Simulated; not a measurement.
# Simulated STM of Ir(111)-(√3×√3)R30°-Ce surface alloy, part 2 of 3

Wanted: filled- and empty-state images of Ir(111)-(√3×√3)R30°-Ce surface alloy.

Plane-wave DFT, PBE-D3(BJ), built-in PAW (the session's first sound run).

So far, work function, upper face (eV): step 2 (relaxing the slab) 2.53.

## Step 3: Images and spectra

This step: plane-wave DFT, PBE-D3(BJ), built-in PAW; Tersoff-Hamann images.

In the Tersoff-Hamann model the current follows the density of the states between the Fermi level and the bias, at the tip's place. That density is a faint tail, so the mesh is dense, empty bands are added and converged tightly, and narrow windows give the spectrum.

input.yaml reads:

```yaml
crystal:
  lattice:
    - [4.7030203061, 0.0, 0.0]
    - [2.3515101531, 4.0729350596, 0.0]
    - [0.0, 0.0, 24.9590751011]
  atoms:
    - { symbol: Ir, position: [0.0, 0.0, 0.3405574912] }
    - { symbol: Ir, position: [0.3333333333, 0.3333333333, 0.3405574912] }
    - { symbol: Ir, position: [0.6666666667, 0.6666666667, 0.3405574912] }
    - { symbol: Ir, position: [1.7e-09, 0.6666666667, 0.4293839011] }
    - { symbol: Ir, position: [0.3333333317, 1.7e-09, 0.4293839011] }
    - { symbol: Ir, position: [0.6666666667, 0.3333333317, 0.4293839011] }
    - { symbol: Ir, position: [-0.0048045352, 0.3381378685, 0.51780178] }
    - { symbol: Ir, position: [0.3381378685, 0.6666666667, 0.51780178] }
    - { symbol: Ir, position: [0.6666666667, -0.0048045352, 0.51780178] }
    - { symbol: Ir, position: [0.0, 0.0, 0.6044695563] }
    - { symbol: Ir, position: [0.3333333333, 0.3333333333, 0.6044695563] }
    - { symbol: Ce, position: [0.6666666667, 0.6666666667, 0.6403373355] }
kpoints:
  mp_grid: { grid: [18, 18, 1] }
hamiltonian:
  xc: pbe
  dispersion: d3bj
scf:
  occupations: { method: fermi_dirac, width: 0.05 }
  convergence: { dr2_threshold: 1.0e-09 }
  n_extra_bands: 25
efield:
  axis: 3
  dipole_correction: true
  ramp_position: 0.97
  ramp_width: 0.06
output:
  band_densities:
    - { e_range: [-0.1, 0] }
    - { e_range: [-0.5, 0] }
    - { e_range: [-1.0, 0] }
    - { e_range: [0, 0.1] }
    - { e_range: [0, 0.5] }
    - { e_range: [0, 1.0] }
    - { e_range: [-2.0, -1.8] }
    - { e_range: [-1.8, -1.6] }
    - { e_range: [-1.6, -1.4] }
    - { e_range: [-1.4, -1.2] }
    - { e_range: [-1.2, -1.0] }
    - { e_range: [-1.0, -0.8] }
    - { e_range: [-0.8, -0.6] }
    - { e_range: [-0.6, -0.4] }
    - { e_range: [-0.4, -0.2] }
    - { e_range: [-0.2, 0.0] }
    - { e_range: [0.0, 0.2] }
    - { e_range: [0.2, 0.4] }
    - { e_range: [0.4, 0.6] }
    - { e_range: [0.6, 0.8] }
    - { e_range: [0.8, 1.0] }
    - { e_range: [1.0, 1.2] }
    - { e_range: [1.2, 1.4] }
    - { e_range: [1.4, 1.6] }
    - { e_range: [1.6, 1.8] }
    - { e_range: [1.8, 2.0] }
  band_residual_tolerance: 0.0001
  dos: { projected: true, e_range: [-5, 4] }
  write_potential: true
  write_density: true
  volumetric_format: npy
```

Started as:

```sh
$ dft run input.yaml --threads 4 --pin off --max-ram 6144MiB --backend cpu --events-out ev --progress --plain --runs-dir out
```

Numbers of over 12 decimals in the logs are rounded to 6 here.

Output:

```text
Ce: projections on atomic orbitals take those of the free atom [Kr 4d10] 4f1 5s2 5p6 5d1 6s2, of charge +0.00 (hamiltonian.pseudopotentials.projection_atoms); the dataset's partial waves leave at most 1.4e-5 of an orbital's norm unspanned inside its sphere
[...]
Crystal: 12 atoms, lattice volume = 478.093 Å³
Basis set: ecut = 420 eV, 9317 PW (Γ)
Bands: 125, of which v1, the nominal top of the filled ones, is band 100 counted from 1 (99 counted from 0)
Symmetry: 6 space group operations
[...]
k-points: 37 of 324 (time reversal used)
[...]
SCF iter   1: F=—  HF=-137868.058914 eV  |F-HF|=—  |Δ(HF+E_count)|=         —  Δρ=2.64e-2  dr2=2.55e1  ethr=1.77e-3  p=0.361 e·Å  D=1.37e-1 V/Å  ΔV_dip=-3.41 eV  dr2_dipole=9.96e0  V_vac-E_F(+/−)=1.99/5.40 eV  ⟨swp⟩=7.1  Hψ=18698  notcnv=0  defer=65
[...]
SCF iter  12: F=-137867.814563 eV  HF=-137867.814563 eV  |F-HF|=2.91e-11  |Δ(HF+E_count)|=  6.11e-10  Δρ=1.62e-7  dr2=3.82e-10  ethr=1.00e-12  p=0.316 e·Å  D=1.20e-1 V/Å  ΔV_dip=-2.99 eV  dr2_dipole=2.01e-11  V_vac-E_F(+/−)=2.53/5.51 eV  ⟨swp⟩=19.9  Hψ=16063  notcnv=0
SCF 1 converged in 12 iterations: F = -137867.814563 eV  dr2 = 3.82e-10
[...]
NSCF: frozen V_eff on 37 k-points
efield: sawtooth ramp at fractional position 0.9700 (kept from the solve that this one continues, or follows in the run), width 0.0600; the density the first Hamiltonian is built on has a dipole p = 0.316 e·Å; the dipole correction subtracts the counter field D = 1.20e-1 V/Å, which shifts the + side's vacuum level by -2.99 eV against the − side's; the planar-averaged density in the ramp window peaks in size at 3.0e-6 e/Å³
[...]
SCF converged after 12 iterations
Free energy (F): -137867.814563 eV
[...]
Internal energy: -137867.698271 eV  (E = F + TS)
E sigma→0 (E₀):  -137867.756417 eV
Entropy (-TS):   -0.116292 eV (-9.691 meV/atom)
Fermi energy:    6.771501 eV
Dipole field:    D = 0.119648 V/Å  (p = 0.316125 e·Å, saw-weighted, corrected)
Work function:   Φ+ = 2.5276 eV   Φ− = 5.5139 eV
[...]
--- Band table (eV; the first three rows and the last of 37) ---
  k-point 0: bands = [... 96 lower, 6.3514, 6.3514, 6.6332, 6.7208, 6.8375, 6.9665, 6.9665, 7.1327, ... 21 higher]
  k-point 1: bands = [... 96 lower, 6.3333, 6.4269, 6.4885, 6.6081, 6.8151, 6.9594, 7.0105, 7.1153, ... 21 higher]
  k-point 2: bands = [... 96 lower, 6.0936, 6.3457, 6.5432, 6.5715, 6.7858, 6.9632, 7.0766, 7.0987, ... 21 higher]
  k-point 36: bands = [... 96 lower, 6.3881, 6.4401, 6.4401, 6.6764, 6.6764, 6.7288, 6.9478, 7.0081, ... 21 higher]
--- Band densities, each state counted as filled ---
  window                                       electrons  max residual (eV)  cut levels
  e_range: [-0.1, 0]                            0.969136             3.5e-6           0
  e_range: [-0.5, 0]                            6.654321             3.5e-6           0
  e_range: [-1, 0]                             13.777778             3.5e-6           0
  e_range: [0, 0.1]                             1.969136             1.5e-5           0
  e_range: [0, 0.5]                             8.222222             4.7e-5           0
  e_range: [0, 1]                              24.851852             4.7e-5           0
  e_range: [-2, -1.8]                           2.876543             2.4e-6           0
  e_range: [-1.8, -1.6]                         2.814815             2.2e-6           0
  e_range: [-1.6, -1.4]                         2.907407             2.2e-6           0
  e_range: [-1.4, -1.2]                         2.666667             2.1e-6           0
  e_range: [-1.2, -1]                           3.382716             2.4e-6           0
  e_range: [-1, -0.8]                           2.993827             2.0e-6           0
  e_range: [-0.8, -0.6]                         2.833333             2.3e-6           0
  e_range: [-0.6, -0.4]                         2.925926             2.4e-6           0
  e_range: [-0.4, -0.2]                         2.623457             2.3e-6           0
  e_range: [-0.2, 0]                            2.401235             3.5e-6           0
  e_range: [0, 0.2]                             3.197531             2.9e-5           0
  e_range: [0.2, 0.4]                           3.308642             4.7e-5           0
  e_range: [0.4, 0.6]                           4.524691             4.2e-5           0
  e_range: [0.6, 0.8]                           7.771605             3.9e-5           0
  e_range: [0.8, 1]                             6.049383             3.3e-5           0
  e_range: [1, 1.2]                             3.722222             1.3e-5           0
  e_range: [1.2, 1.4]                           1.969136             4.1e-6           0
  e_range: [1.4, 1.6]                           1.364198             3.7e-6           0
  e_range: [1.6, 1.8]                           1.462963             4.0e-6           0
  e_range: [1.8, 2]                             1.086420             4.3e-6           0
```

Elapsed: 2 min, on 4 threads of Intel Xeon Platinum 8375C at 2.90GHz (Ice Lake), shared host; peak memory 3 GiB; 7.6 min of CPU time.

Numbers from this step:

```yaml
energy_at_zero_smearing: -137867.7564 eV
work_function_upper_face: 2.528 eV
work_function_lower_face: 5.514 eV
dipole_along_the_normal: 0.3161 e·Å
decay_constant_at_minus_0p1_v: 0.9818 Å⁻¹
decay_constant_at_minus_0p5_v: 0.9483 Å⁻¹
decay_constant_at_minus_1_v: 0.9451 Å⁻¹
decay_constant_at_plus_0p1_v: 0.9381 Å⁻¹
decay_constant_at_plus_0p5_v: 0.8674 Å⁻¹
decay_constant_at_plus_1_v: 0.6845 Å⁻¹
step_between_the_vacuum_levels: -2.986 eV
```

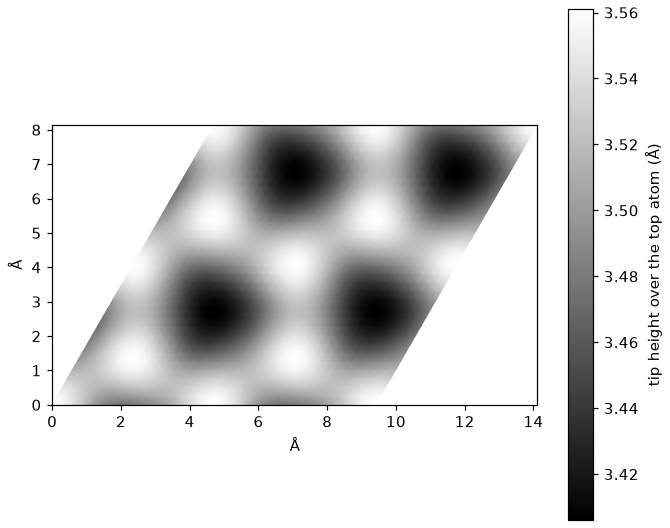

Tip height over the top atom over a1 and a2. Constant current at the density 5.898e-05 e/Å^3, sample bias +0.5 V. The cell is repeated, with its origin at the lower left corner.

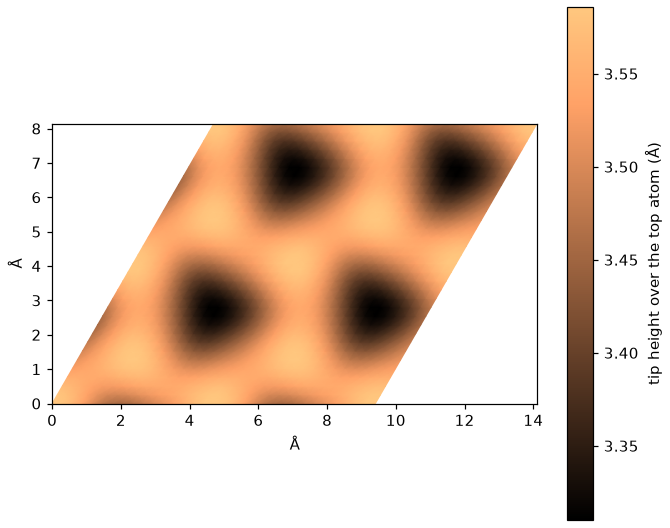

Tip height over the top atom over a1 and a2. Constant current at the density 7.357e-06 e/Å^3, sample bias -0.1 V. The cell is repeated, with its origin at the lower left corner.

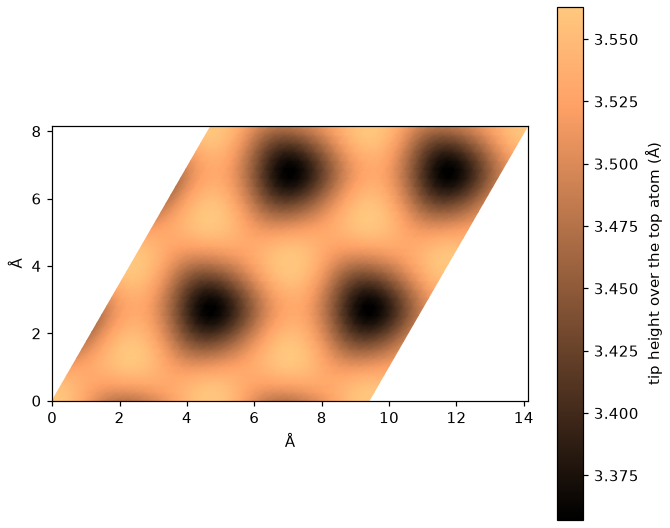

Tip height over the top atom over a1 and a2. Constant current at the density 4.970e-05 e/Å^3, sample bias -0.5 V. The cell is repeated, with its origin at the lower left corner.

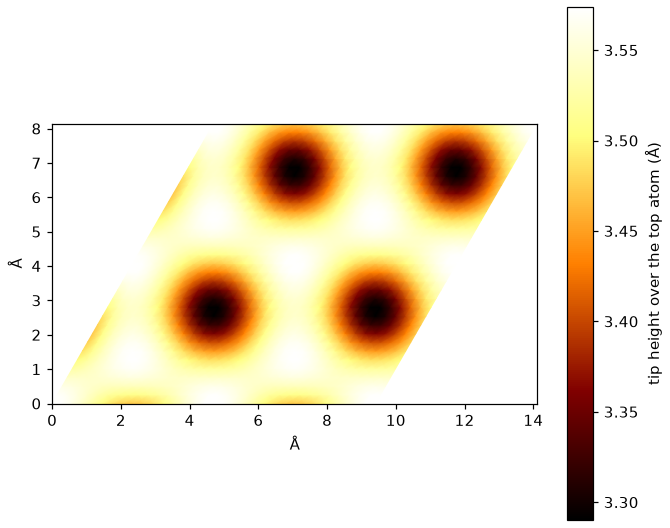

Tip height over the top atom over a1 and a2. Constant current at the density 1.436e-04 e/Å^3, sample bias -1 V. The cell is repeated, with its origin at the lower left corner.

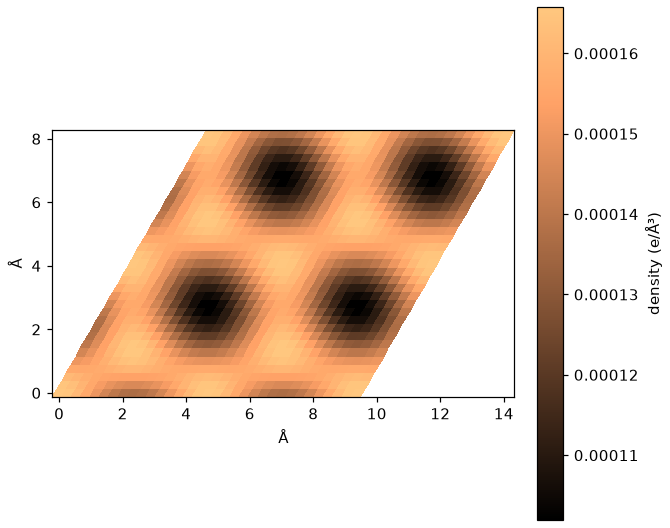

Density over a1 and a2. Constant height 3.5 Å over the top atom, sample bias -1 V. The cell is repeated, with its origin at the lower left corner.

The local density of states 4 A over the top atom by energy, zero at the Fermi level; values in e/(Å³ eV):

| energy (eV) | mean over the cell | over Ce (atom 12) | over Ir (atom 10) |
| --- | --- | --- | --- |
| -1.90 | 6.2e-6 | 5.8e-6 | 6.5e-6 |
| -1.70 | 1.7e-5 | 9.2e-6 | 2.1e-5 |
| -1.50 | 4.6e-5 | 3.0e-5 | 5.3e-5 |
| -1.30 | 1.9e-5 | 8.9e-6 | 2.3e-5 |
| -1.10 | 3.6e-5 | 2.0e-5 | 4.4e-5 |
| -0.90 | 3.7e-5 | 2.3e-5 | 4.5e-5 |
| -0.70 | 1.1e-4 | 9.0e-5 | 1.3e-4 |
| -0.50 | 5.7e-5 | 4.5e-5 | 6.3e-5 |
| -0.30 | 3.6e-5 | 3.2e-5 | 3.9e-5 |
| -0.10 | 3.7e-5 | 2.7e-5 | 4.3e-5 |
| -0.05 | 2.8e-5 | 2.2e-5 | 3.1e-5 |
| 0.05 | 4.8e-5 | 3.6e-5 | 5.5e-5 |
| 0.10 | 4.3e-5 | 3.5e-5 | 4.8e-5 |
| 0.30 | 4.2e-5 | 3.5e-5 | 4.6e-5 |
| 0.50 | 1.6e-4 | 1.8e-4 | 1.5e-4 |
| 0.70 | 9.0e-4 | 9.5e-4 | 8.7e-4 |
| 0.90 | 5.7e-4 | 5.7e-4 | 5.6e-4 |
| 1.10 | 6.8e-4 | 7.0e-4 | 6.7e-4 |
| 1.30 | 0.00480 | 0.00524 | 0.00459 |
| 1.50 | 0.00386 | 0.00430 | 0.00365 |
| 1.70 | 0.00472 | 0.00532 | 0.00443 |
| 1.90 | 0.00320 | 0.00403 | 0.00281 |

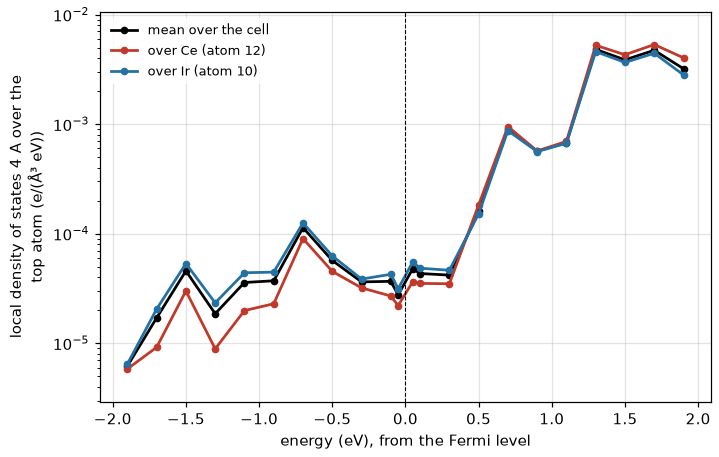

Local density of states 4 A over the top atom against energy.

States from -1 to 0 eV. Planar mean of the window's density against height over the top atom:

```csv
height over the top atom (Å),planar mean of the window's density (e/Å³)
1.50,0.00564
1.75,0.00356
2.00,0.00226
2.25,0.00143
2.50,9.1e-4
2.75,5.7e-4
3.00,3.6e-4
3.25,2.3e-4
3.50,1.4e-4
3.75,9.0e-5
4.00,5.6e-5
4.25,3.5e-5
4.50,2.2e-5
4.75,1.3e-5
5.00,8.3e-6
5.25,5.1e-6
5.50,3.1e-6
5.75,1.9e-6
6.00,1.2e-6
6.25,7.2e-7
6.50,4.4e-7
6.75,2.7e-7
7.00,1.7e-7
```

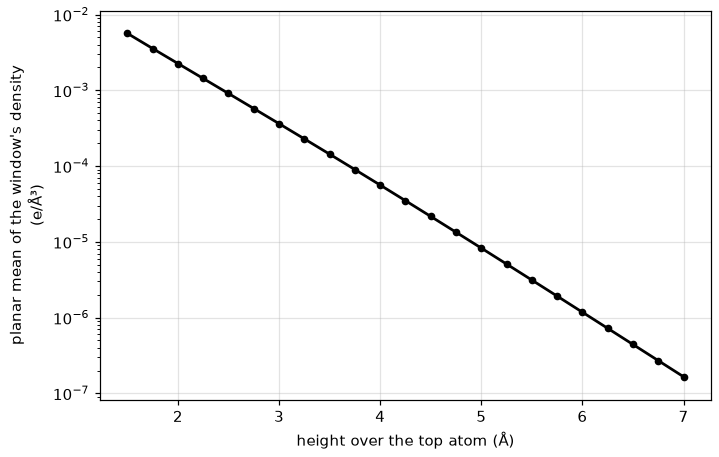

Planar mean of the window's density, plotted against height over the top atom.

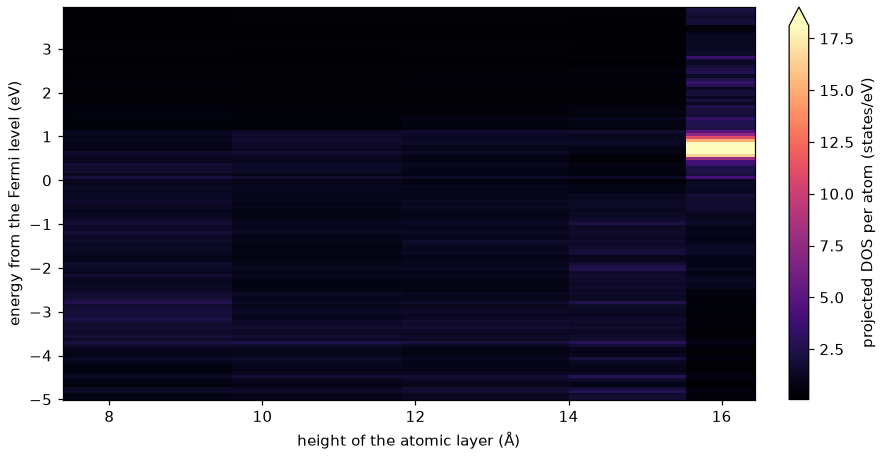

Projected DOS per atom over height of the atomic layer and energy from the Fermi level. Layers: Ir3 Ir3 Ir3 Ir2 Ce from below.

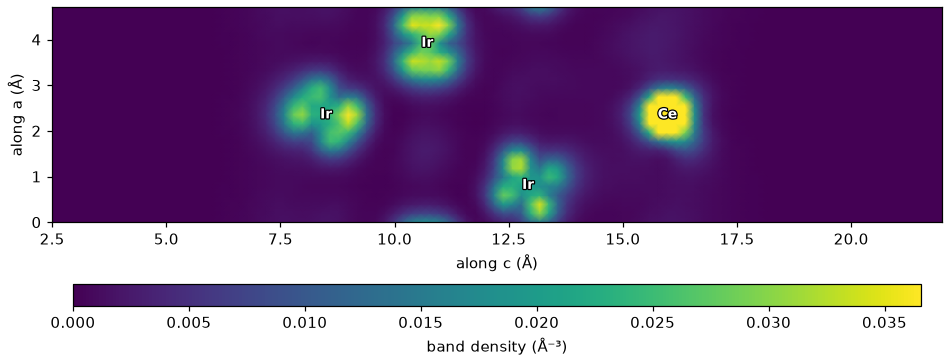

Band density in the ca plane at fractional y = 0.667, with atoms of Ir and Ce within 0.2 Å of it. The map starts off the cell's origin, so that atoms lie inside it. The far vacuum is left out of the map.

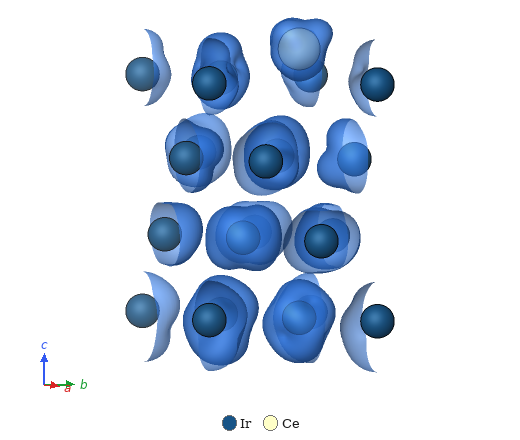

Surface of band density = 0.0052 Å⁻³, which holds about 70 % of the integral of its size.

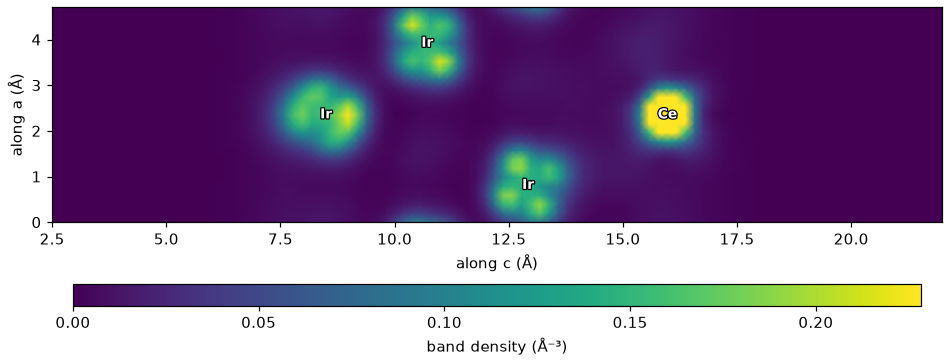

Band density in the ca plane at fractional y = 0.667, with atoms of Ir and Ce within 0.2 Å of it. The map starts off the cell's origin, so that atoms lie inside it. The far vacuum is left out of the map.

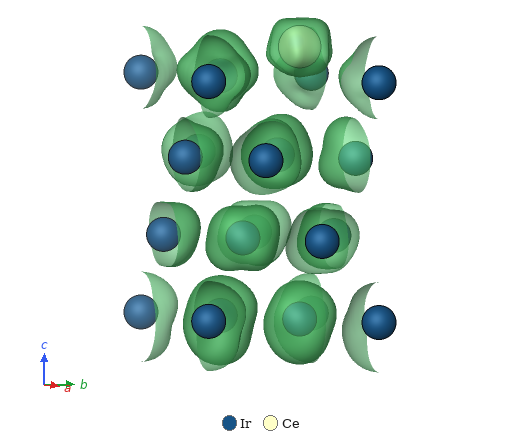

Surface of band density = 0.034 Å⁻³, which holds about 70 % of the integral of its size.

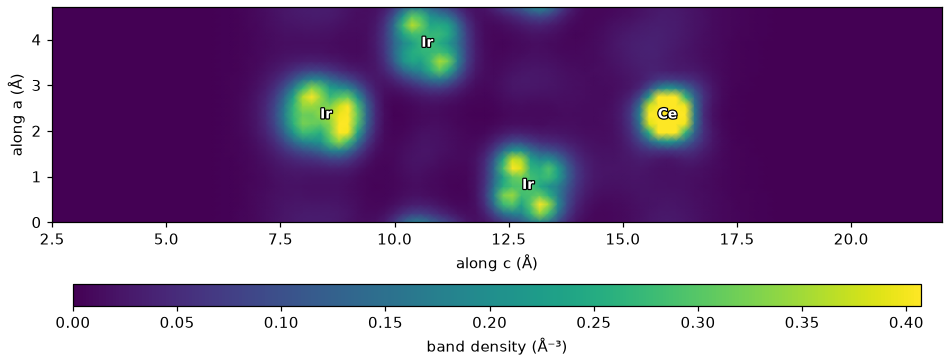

Band density in the ca plane at fractional y = 0.667, with atoms of Ir and Ce within 0.2 Å of it. The map starts off the cell's origin, so that atoms lie inside it. The far vacuum is left out of the map.

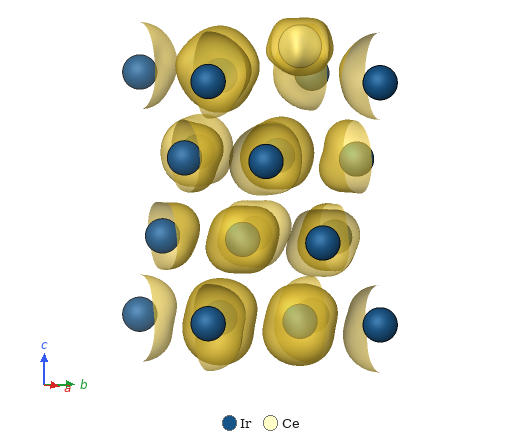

Surface of band density = 0.068 Å⁻³, which holds about 70 % of the integral of its size.

By hand: a state at energy E under a flat barrier decays with κ = 0.512 √(barrier in eV) Å⁻¹. For the window at +0.1 V the mean barrier is 2.53 − (+0.05) = 2.48 eV, so κ = 0.81 Å⁻¹ for states at the zone centre; the fit gives 0.94 Å⁻¹. It is larger, as for states with momentum along the surface, which decay faster.

Over the biases and setpoints the corrugation runs from 0.093 to 0.37 Å.

(Continued in part 3 of 3.)

[Logs are printed without paths, hosts, clocks, repeated set-up lines and the standing remarks that a program may print on its own settings, such as how far it seeks lower states.]

[Hosts, paths, dates, database ids (printed as entryN), source tags and the programs' standing remarks are cut or masked in the printed files.]
